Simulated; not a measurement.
# Calculations on CH2OSSi

### Relaxation

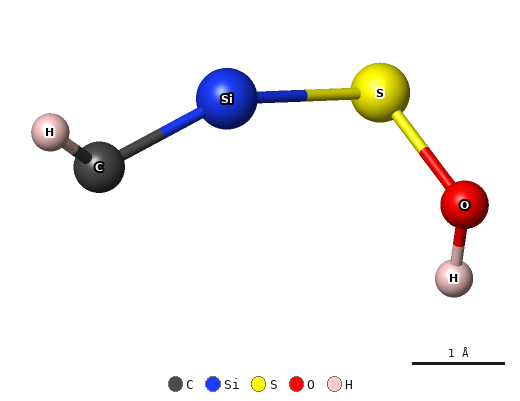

This is the input geometry for a relaxation of CH₂OSSi. The picture is a ball-and-stick view, seen at a tilt.

The run was meant to prepare an end point of a later path (torsion) calculation, from a guessed geometry; whether the relaxed structure still is that end point isn't judged here.

Method: RKS PBE0-D4/def2-SVP.

Input
```yaml
crystal:
  periodic: [false, false, false]
  atoms:
    - { symbol: C, position_ang: [0.3277, 0.13523, -2.09304] }
    - { symbol: Si, position_ang: [0.32111, -0.63862, -0.57909] }
    - { symbol: S, position_ang: [-0.54026, -1.01567, 1.34085] }
    - { symbol: O, position_ang: [-0.23376, 0.46585, 2.07207] }
    - { symbol: H, position_ang: [1.15292, 0.04543, -2.78553] }
    - { symbol: H, position_ang: [-1.02771, 1.00778, 2.04474] }
basis:
  gaussian: { orbitals: def2-SVP }
hamiltonian:
  xc: pbe0
  dispersion: d4
relax:
  f_tol: 0.015
  max_steps: 40
```

Command:
```bash
dft run input.yaml --threads 1 --pin off --max-ram 2048MiB --backend cpu --events-out ev --progress --plain --runs-dir out
```

**What does the optimiser find from here?**

The largest moves after the best rigid fit, 0.62 Å, are those of H5 and H6. By element the largest moves are H 0.62 Å, Si 0.57 Å, C 0.48 Å, O 0.20 Å, S 0.07 Å. Some distances before and after: C1–Si2 1.700 → 1.654 Å, S3–O4 1.680 → 1.671 Å, C1–H5 1.081 → 1.089 Å, O4–H6 0.962 → 0.968 Å. Bond angles that change, for instance: Si2–C1–H5 122.4° → 153.1°, C1–Si2–S3 151.8° → 125.3°, Si2–S3–O4 99.3° → 105.6°. Among other motions, groups turn about Si2–S3 by about 45°, S3–O4 by about 25°. After 19 accepted moves (23 points after the start) the energy has fallen by 0.255 eV. Largest force component: 1.8 eV/Å at the start, 0.004 eV/Å at the end. The line search rejected the trial steps at points 1, 7, 18, 22 of the run, counted from 0.

Final geometry:

```xyz
6

C     0.4578    0.0760   -1.6308
Si    0.2149   -1.1953   -0.6014
S    -0.5261   -1.0403    1.4019
O    -0.1874    0.5226    1.8882
H     0.8796    0.5355   -2.5233
H    -0.8388    1.1014    1.4654
```

After the run, drawn alike:

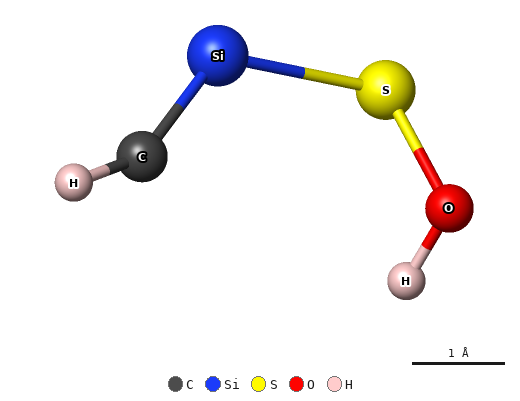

### Relaxation

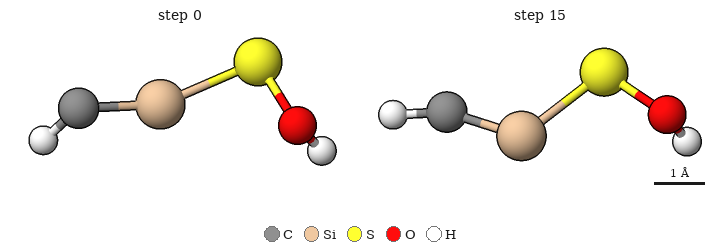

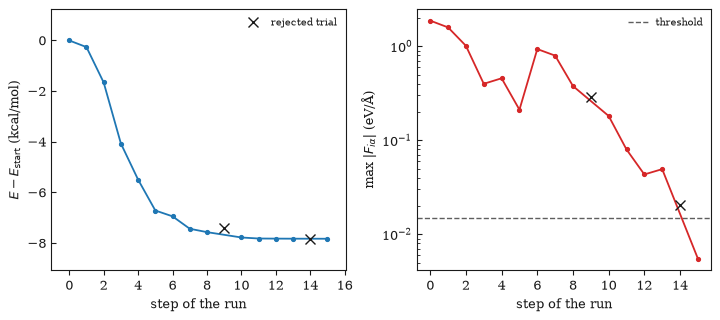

First and last geometry of a relaxation of CH2OSSi, with the history of the run. A ball-and-stick model, seen face on.

The run was meant to prepare an end point of a later path (torsion) calculation, from a guessed geometry; whether the relaxed structure still is that end point isn't judged here.

Level of theory: RKS PBE0-D4/def2-SVP. Set-up: no spin polarisation; force threshold 0.015 eV/Å; at most 40 steps.

> Did the run converge, and what did it change?

It converged. The Si atom moves most after the best rigid fit: 0.86 Å. Largest moves by element: Si 0.86 Å, H 0.55 Å, C 0.44 Å, S 0.35 Å, O 0.30 Å. Some distances before and after: C–Si 1.700 → 1.658 Å, C–H 1.081 → 1.088 Å, H–O 0.962 → 0.967 Å. Among the angles between lasting bonds that change: C–Si–S 151.8° → 117.5°, Si–C–H 122.4° → 156.6°, S–O–H 109.5° → 106.7°. Among other motions, groups turn about S–Si by about 70°. Over 13 accepted moves (15 points after the start) the energy falls by 7.83 kcal/mol. Largest force component: 1.9 eV/Å at the start, 0.0055 eV/Å at the end. The line search rejected the trial steps at points 9, 14 of the run, counted from 0.

### Path

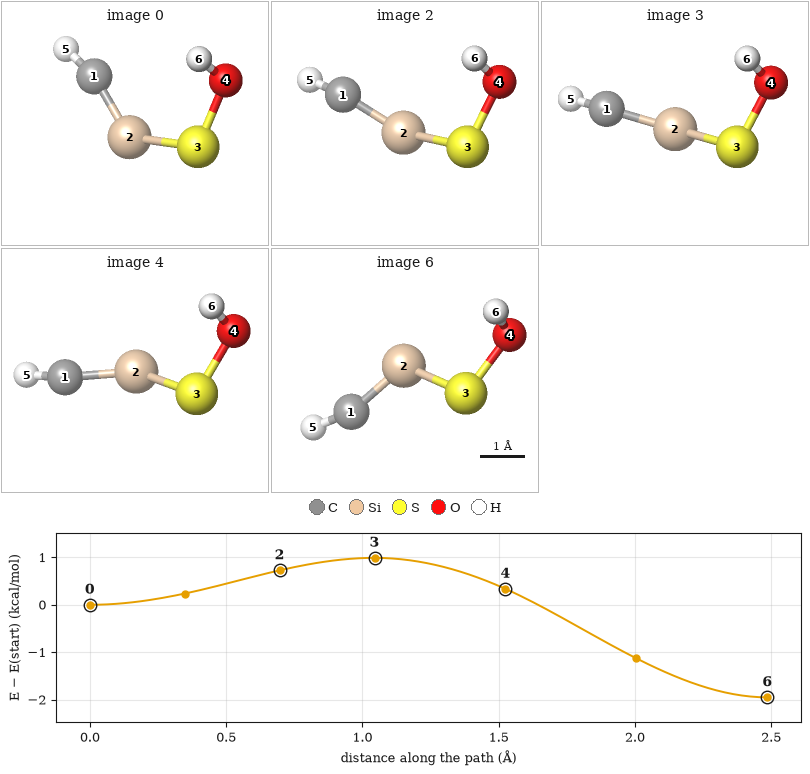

A search for the minimum-energy path of CH2OSSi by the nudged elastic band. Images are numbered from 0 (start) to 6 (end). Style: ball-and-stick. Shown from a free direction.

The calculation used RKS PBE0-D4/def2-SVP.

The input:
```yaml
crystal:
  periodic: [false, false, false]
  atoms:
    - { symbol: C, position_ang: [0.464365, 0.071456, -1.629182] }
    - { symbol: Si, position_ang: [0.275226, -1.193276, -0.580453] }
    - { symbol: S, position_ang: [-0.485392, -1.041415, 1.41565] }
    - { symbol: O, position_ang: [-0.224334, 0.54341, 1.878271] }
    - { symbol: H, position_ang: [0.86975, 0.536091, -2.526625] }
    - { symbol: H, position_ang: [-0.899616, 1.083734, 1.44234] }
basis:
  gaussian: { orbitals: def2-SVP }
hamiltonian:
  xc: pbe0
  dispersion: d4
neb:
  order_check: false
  images: 5
  f_tol: 0.05
  max_iterations: 60
  final_atoms:
    - { symbol: C, position_ang: [0.60453756, -0.27470714, -2.04135115] }
    - { symbol: Si, position_ang: [0.59271935, 0.28684225, -0.48159465] }
    - { symbol: S, position_ang: [-0.68941327, -0.70322513, 0.91239664] }
    - { symbol: O, position_ang: [-0.37564791, 0.16639515, 2.31676962] }
    - { symbol: H, position_ang: [0.92167895, -0.32872367, -3.08105542] }
    - { symbol: H, position_ang: [-1.05387568, 0.85341855, 2.37483597] }
  initial_path:
    images:
      - { positions_ang: [[0.464365, 0.071456, -1.629182], [0.275226, -1.193276, -0.580453], [-0.485392, -1.041415, 1.41565], [-0.224334, 0.54341, 1.878271], [0.86975, 0.536091, -2.526625], [-0.899616, 1.083734, 1.44234]] }
      - { positions_ang: [[0.58543271, 0.14259126, -1.70930429], [0.21992668, -1.01635608, -0.60497156], [-0.4618206, -1.03770949, 1.40566971], [-0.24391447, 0.54009036, 1.91433541], [0.88584481, 0.33876748, -2.64823721], [-0.98547013, 1.03261647, 1.64250894]] }
      - { positions_ang: [[0.70650041, 0.21372651, -1.78942658], [0.16462736, -0.83943617, -0.62949012], [-0.4382492, -1.03400397, 1.39568941], [-0.26349493, 0.53677073, 1.95039983], [0.90193962, 0.14144395, -2.76984941], [-1.07132426, 0.98149895, 1.84267787]] }
      - { positions_ang: [[0.82756812, 0.28486177, -1.86954887], [0.10932804, -0.66251625, -0.65400868], [-0.4146778, -1.03029846, 1.38570912], [-0.2830754, 0.53345109, 1.98646424], [0.91803443, -0.05587957, -2.89146162], [-1.1571784, 0.93038142, 2.04284681]] }
      - { positions_ang: [[0.7532246, 0.0983388, -1.92681629], [0.27045848, -0.34606342, -0.59653734], [-0.50625629, -0.92127402, 1.22793829], [-0.3139329, 0.41109911, 2.09656603], [0.91924927, -0.1468276, -2.95465955], [-1.12274416, 0.90472713, 2.15350986]] }
      - { positions_ang: [[0.67888108, -0.08818417, -1.98408372], [0.43158892, -0.02961058, -0.539066], [-0.59783478, -0.81224957, 1.07016747], [-0.34479041, 0.28874713, 2.20666782], [0.92046411, -0.23777564, -3.01785749], [-1.08830992, 0.87907284, 2.26417291]] }
      - { positions_ang: [[0.60453756, -0.27470714, -2.04135115], [0.59271935, 0.28684225, -0.48159465], [-0.68941327, -0.70322513, 0.91239664], [-0.37564791, 0.16639515, 2.31676962], [0.92167895, -0.32872367, -3.08105542], [-1.05387568, 0.85341855, 2.37483597]] }
```

Launched with:
```bash
dft run input.yaml --threads 1 --pin off --max-ram 2048MiB --backend cpu --events-out ev --progress --plain --runs-dir out
```

Question: Read off the barrier and say what moves.

Answer: The motion is a rotation about the Si2–S3 bond by about 155°. No bond forms or breaks between the ends. Among the angles between lasting bonds that change up to the highest image: Si2–C1–H5 153.1° → 143.1°, C1–Si2–S3 125.3° → 135.2°. Forward barrier 0.99 kcal/mol, backward barrier 2.94 kcal/mol, with image 3 at the top; the reaction energy is −1.95 kcal/mol. The band is converged.

Cost: 3.4 min on 1 thread of Intel(R) Xeon(R) Processor @ 2.70GHz (shared host), peak memory 0.15 GiB.
